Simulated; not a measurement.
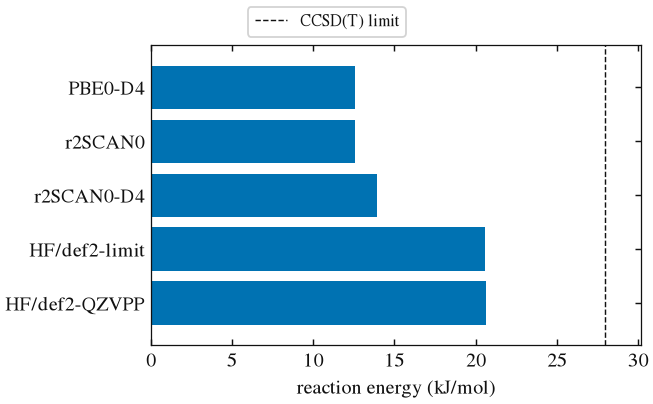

Electronic reaction energy of BSiSbNH₇ (N[B]([SiH3])[SbH2]) + BH₃ (B) → B₂SiNH₇ (BB(N)[SiH3]) + SbH₃ ([SbH3]) (SMILES in brackets) at several levels (functionals in def2-TZVPP unless a basis is named), isolated molecules at PBE0-D4 triple-zeta geometries, minima by their frequencies, no zero-point or thermal terms. The line is frozen-core CCSD(T) at the basis limit (MP2 extrapolated from triple and quadruple zeta, plus CCSD(T) less MP2 in a smaller set). No dispersion term is added to r2SCAN0. Core potentials past Kr. The limit lies 4.8 kJ/mol from CCSD(T)/def2-TZVPP, so the line itself is uncertain by a part of that.

> What do zero-point energy and temperature add?

Zero-point change −1.9 kJ/mol; at 298.15 K and 1 bar the CCSD(T) limit plus thermal terms gives an enthalpy of reaction of 24.3 and a free energy of 22.0 kJ/mol (harmonic PBE0-D4 modes, ideal gas).

> Give the values.

```csv
level,kJ/mol,less CCSD(T) limit
PBE0-D4,12.6,−15.4
r2SCAN0,12.6,−15.4
r2SCAN0-D4,13.9,−14.0
HF/def2-limit,20.6,−7.4
HF/def2-QZVPP,20.6,−7.3
CCSD(T) limit,28.0,0.0
```

Note: outer-core shells are correlated without core-valence functions, which makes the correlated values less sure; spin-orbit coupling is left out, and with Sb it can shift these values.
